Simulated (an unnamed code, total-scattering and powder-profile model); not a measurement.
## Reading a pair distribution function

The sample is crystalline TiMnAg2S4. Simulated PDF in the usual small-box form: Gaussian pair peaks weighted by bi bj/⟨b⟩² (atomic numbers for X-rays), the baseline −4πρ₀r, resolution damping and a Fourier cut at Qmax. Settings: X-ray weights (bi = Z), Uiso Ag 0.0093, Mn 0.0135, Ti 0.0125, S 0.0145 Å², Qmax 27 Å⁻¹, Qdamp 0.045 Å⁻¹, Qbroad 0.017 Å⁻¹, δ₂ 2 Å², r up to 10.0 Å.

r in Å, G in Å⁻²: 0.90 -0.5, 1.00 -0.6, 1.10 -0.7, 1.20 -0.7, 1.30 -0.8, 1.40 -0.8, 1.50 -0.9, 1.60 -0.9, 1.70 -1.0, 1.80 -1.1, 1.90 -1.1, 2.00 -1.1, 2.10 -0.8, 2.20 -0.1, 2.30 1.1, 2.40 2.1, 2.50 2.0, 2.60 0.6, 2.70 -0.9, 2.80 -1.5, 2.90 -1.7, 3.00 -1.8, 3.10 -1.8, 3.20 -1.9, 3.30 -1.9, 3.40 -1.9, 3.50 -1.7, 3.60 -1.0, 3.70 1.0, 3.80 4.4, 3.90 6.5, 4.00 5.0, 4.10 1.6, 4.20 -0.6, 4.30 -0.8, 4.40 0.5, 4.50 2.1, 4.60 2.4, 4.70 1.3, 4.80 -0.5, 4.90 -1.9, 5.00 -2.5, 5.10 -2.8, 5.20 -2.7, 5.30 -2.0, 5.40 -0.8, 5.50 0.2, 5.60 0.1, 5.70 -0.6, 5.80 -0.7, 5.90 0.0, 6.00 0.4, 6.10 -0.2, 6.20 -1.4, 6.30 -2.5, 6.40 -2.7, 6.50 -1.8, 6.60 0.8, 6.70 4.4, 6.80 6.0, 6.90 4.6, 7.00 2.1, 7.10 0.8, 7.20 0.1, 7.30 -0.9, 7.40 -2.0, 7.50 -2.6, 7.60 -2.3, 7.70 -0.8, 7.80 0.9, 7.90 1.4, 8.00 1.2, 8.10 1.0, 8.20 0.6, 8.30 -0.3, 8.40 -1.1, 8.50 -0.9, 8.60 0.6, 8.70 2.1, 8.80 2.0, 8.90 0.7, 9.00 -0.7, 9.10 -1.9, 9.20 -2.9, 9.30 -3.4, 9.40 -3.3, 9.50 -2.4, 9.60 -1.3, 9.70 -0.8, 9.80 -0.6, 9.90 -0.8, 10.00 -1.0

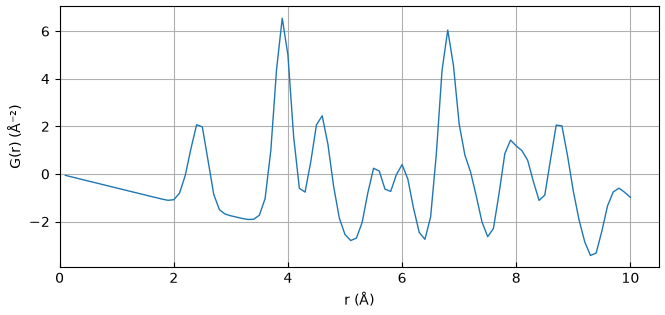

**Question.** Assign the peaks at low r and give the coordination.

| maximum (Å) | G (Å⁻²) | heaviest pairs near it |
| --- | --- | --- |
| 2.45 | 2.2 | Ag–S 2.486 Å, 4 per Ag on average; Mn–S 2.353 Å, 4 per Mn on average; Ti–S 2.281 Å, 4 per Ti on average |
| 3.91 | 6.6 | Ag–Mn 3.930 Å, 4 per Ag on average; Ag–Ag 3.889 Å, 4 per Ag on average; Ag–Ti 3.930 Å, 4 per Ag on average |

Weights bi bj/⟨b⟩² an atom pair: Ag–Ag 3.36, Ag–Mn 1.79, Ag–Ti 1.57, Ag–S 1.15, Mn–Mn 0.95, Mn–Ti 0.84, Mn–S 0.61, Ti–Ti 0.74, Ti–S 0.54, S–S 0.39.

Some elements scatter nearly alike (Mn and Ti), so their split among the neighbours comes from the model, not from G(r).

Below the shortest distance G follows −4πρ₀r with ρ₀ = 0.0471 Å⁻³, a slope of -0.592 Å⁻³. The cut at Qmax adds ripples of period 2π/Qmax = 0.23 Å.

The structure:

Space group I-42m (no. 121), a = 5.4999 Å, c = 11.2324 Å.

```csv
site,atom,x,y,z
4d,Ag,0,1/2,1/4
2a,Mn,0,0,0
2b,Ti,1/2,1/2,0
8i,S,0.7555,0.7555,0.3879
```

The structure is made up (other elements in a known structure type) and was relaxed with DFT (PBEsol) in that symmetry; it need not be stable.

Measured cost: 1.8 min on 4 threads of AMD EPYC 9R14 (Zen 4), shared host (unnamed code, cell relaxation, PBEsol, spin-polarised, TiMnAg2S4, 8 atoms, k-mesh 7×7×7, cutoff 420 eV).

[Logs are printed without paths, hosts, clocks, repeated set-up lines and the standing remarks that a program may print on its own settings, such as how far it seeks lower states.]

[A formula made up here can match a known compound.]
